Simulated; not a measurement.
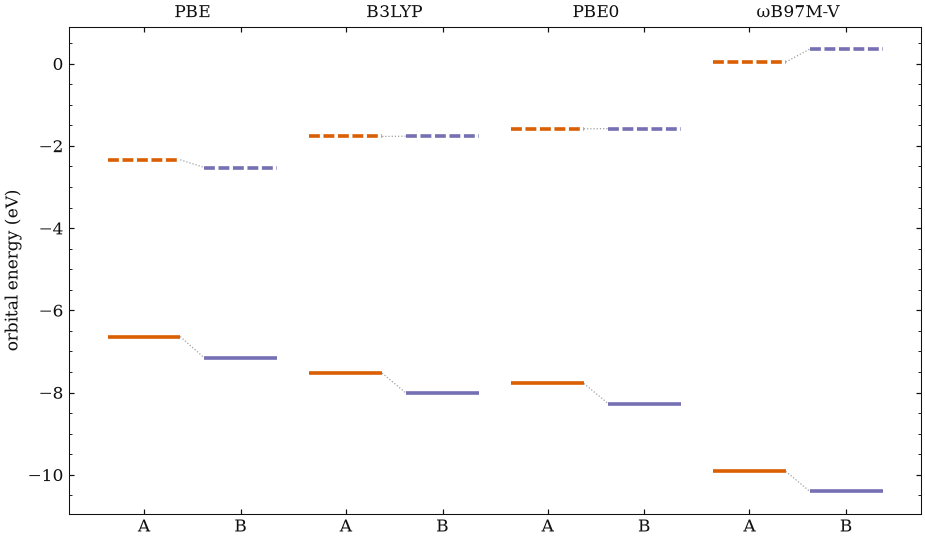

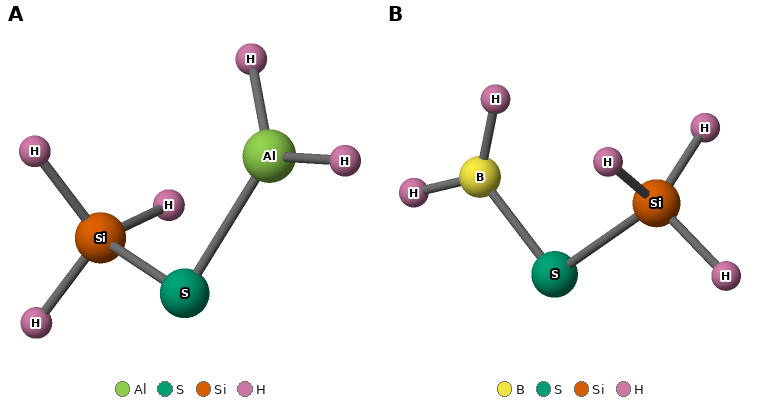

One change: A, AlSiH₅S (SMILES [AlH2][S][SiH3]), becomes B, BSiH₅S (SMILES BS[SiH3]). AlH₂ on S is replaced by BH₂. HOMO (solid) and LUMO (dashed) computed in def2-TZVPP at PBE0-D4/def2-TZVP geometries, both minima by their frequencies, gas phase. Empty levels above zero depend strongly on the basis.

What does the change do to HOMO and LUMO?

PBE: the HOMO falls by 0.52 eV, the LUMO falls by 0.19 eV, and the separation goes from 4.30 to 4.63 eV. B3LYP: the HOMO falls by 0.49 eV, the LUMO hardly moves, and the separation goes from 5.76 to 6.26 eV. PBE0: the HOMO falls by 0.49 eV, the LUMO hardly moves, and the separation goes from 6.19 to 6.69 eV. ωB97M-V: the HOMO falls by 0.49 eV, the LUMO rises by 0.32 eV, and the separation goes from 9.96 to 10.76 eV.

Do the functionals agree on the effect?

Not on every direction; the HOMO shift lies between −0.52 and −0.49 eV and the LUMO shift between −0.19 and 0.32 eV, while the separations themselves differ by up to 6.1 eV between functionals.
